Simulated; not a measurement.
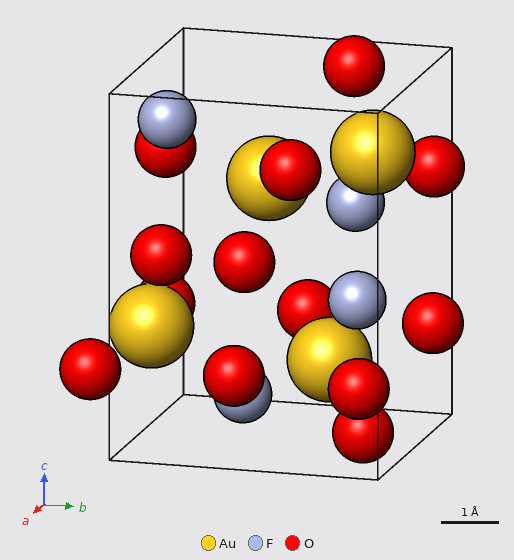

The image is a spheres-only drawing of a crystal, viewed slightly off an axis. The parallelepiped is the conventional unit cell.

AuO$_{2}$F, space group P2_12_12_1 (No. 19), a = 4.73 Å, b = 4.93 Å, c = 6.69 Å, α = 90.00°, β = 90.00°, γ = 90.00°.

Level of theory and settings: DFT, PAW plane waves, PBE, a kinetic-energy cutoff of 420 eV, k-points on a 6×5×4 grid, tetrahedron occupations, no spin polarisation.

### Is it conducting or gapped at this level?

A semiconductor at this level, with a gap of 1.12 eV on the k-mesh (the true edges may lie between mesh points, so the gap can be somewhat smaller).

Note that this is a generated cell, made by putting these elements into a known structure type (the compound may or may not exist in this form), and that it hasn't been relaxed. It went into a calculation with the program.

Cost: the run behind this (16 atoms in its input) took 3.3 min (wall time) on one thread (processor not recorded). The program was a development build.
